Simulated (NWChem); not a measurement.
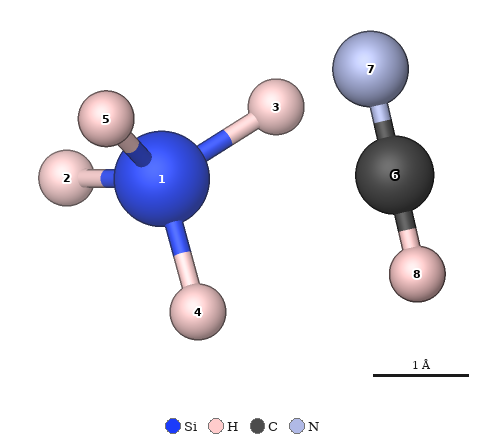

Figure 1. The structure (ball-and-stick view, seen at a tilt; atoms are numbered from 1 in the order of the input). Bond lengths as drawn: C–H 1.07 Å, C–N 1.15 Å and H–Si 1.48 Å.

## Run report: CH₅NSi, single-point calculation

System: CH₅NSi.
Method: r2SCAN/def2-SVPD, RKS, dispersion D3(BJ) (NWChem 7.3.0).

Log
```
Northwest Computational Chemistry Package (NWChem) 7.3.0
             --------------------------------------------------------

           Job information
           ---------------

    nwchem branch   = 7.3.0
    use scalapack   = T
    input           = ch5nsi.nw
    prefix          = ch5nsi.
    data base       = ./ch5nsi.db
    status          = startup
    nproc           =        1

           Memory information
           ------------------

    heap     =     72089598 doubles =      550.0 Mbytes
    stack    =     72089595 doubles =      550.0 Mbytes
    global   =    144179200 doubles =     1100.0 Mbytes (distinct from heap & stack)
    total    =    288358393 doubles =     2200.0 Mbytes
    verify   = yes
    hardfail = no

           Directory information
           ---------------------

  0 permanent = .
  0 scratch   = .

                                NWChem Input Module
                                -------------------

                             Geometry "geometry" -> ""
                             -------------------------

 Output coordinates in a.u. (scale by  1.000000000 to convert to a.u.)

  No.       Tag          Charge          X              Y              Z
 ---- ---------------- ---------- -------------- -------------- --------------
    1 Si                  14.0000     0.00000000     0.00000000    -0.00018897
    2 H                    1.0000     1.82849900    -1.30088746     1.68355700
    3 H                    1.0000    -2.51522547     0.08484870     1.23966034
    4 H                    1.0000    -0.19861022    -1.39896425    -2.42376273
    5 H                    1.0000     0.88533669     2.61500301    -0.49926564
    6 C                    6.0000    -4.51646434     2.49502430    -3.34479634
    7 N                    7.0000    -4.44569409     3.91352832    -1.71086355
    8 H                    1.0000    -4.58341733     1.17283962    -4.86978643

      Atomic Mass
      -----------

      Si                27.976930
      H                  1.007825
      C                 12.000000
      N                 14.003070

 Effective nuclear repulsion energy (a.u.)      85.6691023825

            Nuclear Dipole moment (a.u.)
            ----------------------------
        X                 Y               Z
 ---------------- ---------------- ----------------
   -62.8020620000    43.5376836600   -36.9170659300

            XYZ format geometry
            -------------------
     8
 geometry
 Si                    0.00000000     0.00000000    -0.00010000
 H                     0.96760007    -0.68840005     0.89090006
 H                    -1.33100009     0.04490000     0.65600005
 H                    -0.10510001    -0.74030005    -1.28260009
 H                     0.46850003     1.38380010    -0.26420002
 C                    -2.39001017     1.32031010    -1.76999013
 N                    -2.35256017     2.07095015    -0.90535007
 H                    -2.42544017     0.62064004    -2.57698019

 ==============================================================================
                                internuclear distances
 ------------------------------------------------------------------------------
       center one      |      center two      | atomic units |       a.u.
 ------------------------------------------------------------------------------
    2 H                |   1 Si               |     2.80548  |     2.80548
    3 H                |   1 Si               |     2.80549  |     2.80549
    4 H                |   1 Si               |     2.80540  |     2.80540
    5 H                |   1 Si               |     2.80556  |     2.80556
    7 N                |   6 C                |     2.16492  |     2.16492
    8 H                |   6 C                |     2.01947  |     2.01947
 ------------------------------------------------------------------------------
                         number of included internuclear distances:          6
 ==============================================================================

 ==============================================================================
                                 internuclear angles
 ------------------------------------------------------------------------------
        center 1       |       center 2       |       center 3       |  degrees
 ------------------------------------------------------------------------------
    2 H                |   1 Si               |   3 H                |   109.46
    2 H                |   1 Si               |   4 H                |   109.47
    2 H                |   1 Si               |   5 H                |   109.47
    3 H                |   1 Si               |   4 H                |   109.48
    3 H                |   1 Si               |   5 H                |   109.47
    4 H                |   1 Si               |   5 H                |   109.48
    7 N                |   6 C                |   8 H                |   179.95
 ------------------------------------------------------------------------------
                            number of included internuclear angles:          7
 ==============================================================================

 Summary of "ao basis" -> "" (spherical)
 ------------------------------------------------------------------------------
       Tag                 Description            Shells   Functions and Types
 ---------------- ------------------------------  ------  ---------------------
 *                         def2-SVPD                  on all atoms

                                 NWChem DFT Module
                                 -----------------

                      Basis "ao basis" -> "ao basis" (spherical)
                      -----
  [basis functions not shown]

 Summary of "ao basis" -> "ao basis" (spherical)
 ------------------------------------------------------------------------------
       Tag                 Description            Shells   Functions and Types
 ---------------- ------------------------------  ------  ---------------------
 Si                        def2-SVPD                10       24   5s3p2d
 H                         def2-SVPD                 4        8   2s2p
 C                         def2-SVPD                 8       20   4s2p2d
 N                         def2-SVPD                 8       20   4s2p2d

  Caching 1-el integrals
   Time after variat. SCF:      0.2

     ---------------------------------------------
      Total Density - Mulliken Population Analysis
     ---------------------------------------------

    Atom       Charge   Shell Charges
 -----------   ------   -------------------------------------------------------
    1 Si  14    14.67   2.00  1.99  1.03  0.75 -0.08  5.94  1.15  1.71  0.11  0.06
    2 H    1     0.88   0.71  0.19  0.01 -0.03
    3 H    1     0.84   0.71  0.15  0.01 -0.03
    4 H    1     0.83   0.70  0.15  0.01 -0.03
    5 H    1     0.83   0.71  0.15  0.01 -0.03
    6 C    6     5.34   1.99  1.01  0.15 -0.02  1.66  0.49  0.04  0.01
    7 N    7     7.53   1.99  1.14  0.57  0.09  2.36  1.32  0.03  0.04
    8 H    1     1.09   0.62  0.40  0.02  0.05
   Time prior to 1st pass:      0.2

           Memory utilization after 1st SCF pass:
           Heap Space remaining (MW):       36.60            36601710
          Stack Space remaining (MW):       72.09            72088836

   convergence    iter        energy       DeltaE   RMS-Dens  Diis-err    time
 ---------------- ----- ----------------- --------- --------- ---------  ------
 d= 0,ls=0.0,diis     1   -384.9785563302 -4.71D+02  1.61D-02  4.99D-01     1.8
 d= 0,ls=0.0,diis     2   -384.6393123956  3.39D-01  1.11D-02  3.25D+00     3.3
 d= 0,ls=0.0,diis     3   -385.0466851246 -4.07D-01  1.57D-03  1.99D-02     4.9
 d= 0,ls=0.0,diis     4   -385.0487303657 -2.05D-03  4.52D-04  1.20D-03     6.4
 d= 0,ls=0.0,diis     5   -385.0489112980 -1.81D-04  1.00D-04  8.28D-05     8.0
  Resetting Diis
 d= 0,ls=0.0,diis     6   -385.0489236645 -1.24D-05  1.37D-05  8.04D-07     9.7
 d= 0,ls=0.0,diis     7   -385.0489237805 -1.16D-07  6.39D-06  9.11D-08    11.4
 d= 0,ls=0.0,diis     8   -385.0489237852 -4.68D-09  2.93D-06  6.47D-08    13.0

         Total DFT energy =     -385.048923785185
      One electron energy =     -699.030964977683
           Coulomb energy =      263.170014012193
    Exchange-Corr. energy =      -34.855736733631
 Nuclear repulsion energy =       85.669102382470

    Dispersion correction =       -0.001338468536

 Numeric. integr. density =       32.000000019730

     Total iterative time =     12.8s

     ---------------------------------------------
      Total Density - Mulliken Population Analysis
     ---------------------------------------------

    Atom       Charge   Shell Charges
 -----------   ------   -------------------------------------------------------
    1 Si  14    14.66   2.00  1.98  1.05  0.67 -0.07  5.93  1.30  1.59  0.14  0.07
    2 H    1     0.90   0.75  0.16  0.01 -0.02
    3 H    1     0.82   0.74  0.10  0.01 -0.03
    4 H    1     0.85   0.75  0.12  0.01 -0.03
    5 H    1     0.81   0.75  0.09  0.01 -0.04
    6 C    6     5.79   1.98  0.97  0.18 -0.02  2.02  0.62  0.03  0.00
    7 N    7     7.06   1.99  1.12  0.53  0.15  2.21  0.99  0.03  0.04
    8 H    1     1.12   0.72  0.33  0.03  0.05

     -------------------------------------------
      Total Density - Lowdin Population Analysis
     -------------------------------------------

    Atom       Charge   Shell Charges
 -----------   ------   -------------------------------------------------------
    1 Si  14    13.41   2.00  1.92  0.47  0.24  0.15  5.82  1.27  1.11  0.21  0.23
    2 H    1     1.16   0.61  0.34  0.02  0.19
    3 H    1     1.16   0.61  0.33  0.02  0.20
    4 H    1     1.16   0.61  0.34  0.02  0.19
    5 H    1     1.15   0.61  0.33  0.02  0.19
    6 C    6     5.94   1.97  0.54  0.25  0.14  1.77  0.91  0.08  0.28
    7 N    7     6.97   1.98  0.78  0.40  0.20  2.04  1.34  0.05  0.18
    8 H    1     1.05   0.56  0.22  0.07  0.19

 Task  times  cpu:       13.0s     wall:       13.0s
 Total times  cpu:       13.0s     wall:       13.0s
```

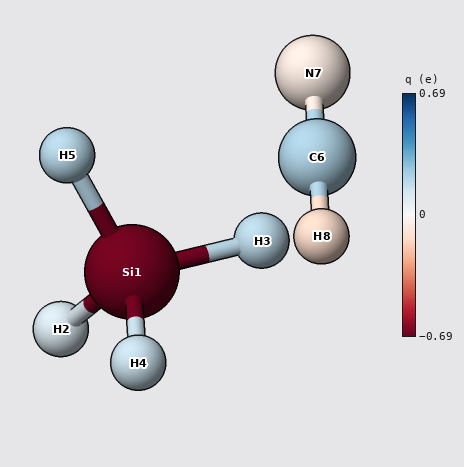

Figure 2. Mulliken charges, as the colour of each atom (ball-and-stick view, seen at a tilt; atoms are numbered from 1 in the order of the input). By element: Si −0.66, H −0.12 to +0.19, C +0.21 and N −0.06 e.

This output came from the following input.

Input
```
start ch5nsi
memory total 2200 mb
geometry units bohr noautosym nocenter noautoz
   Si  0.00000000  0.00000000 -0.00018897
   H   1.82849900 -1.30088746  1.68355700
   H  -2.51522547  0.08484870  1.23966034
   H  -0.19861022 -1.39896425 -2.42376273
   H   0.88533669  2.61500301 -0.49926564
   C  -4.51646434  2.49502430 -3.34479634
   N  -4.44569409  3.91352832 -1.71086355
   H  -4.58341733  1.17283962 -4.86978643
end
basis spherical bse
   * library def2-SVPD
end
dft
   xc r2scan
   disp vdw 4
   grid fine
   convergence energy 1e-08
   maxiter 100
   mulliken
   print low
end
task dft energy
```

Run as:
```bash
nwchem ch5nsi.nw > ch5nsi.out
```

Results in brief

```tsv
quantity	value
outcome	converged
total energy	−385.048924 hartree
dispersion energy	−0.001338 hartree
hardware	1 thread of Intel Xeon (Sapphire Rapids), 16 GiB of memory available, shared host
wall time	14 s
peak memory	0.12 GiB
```
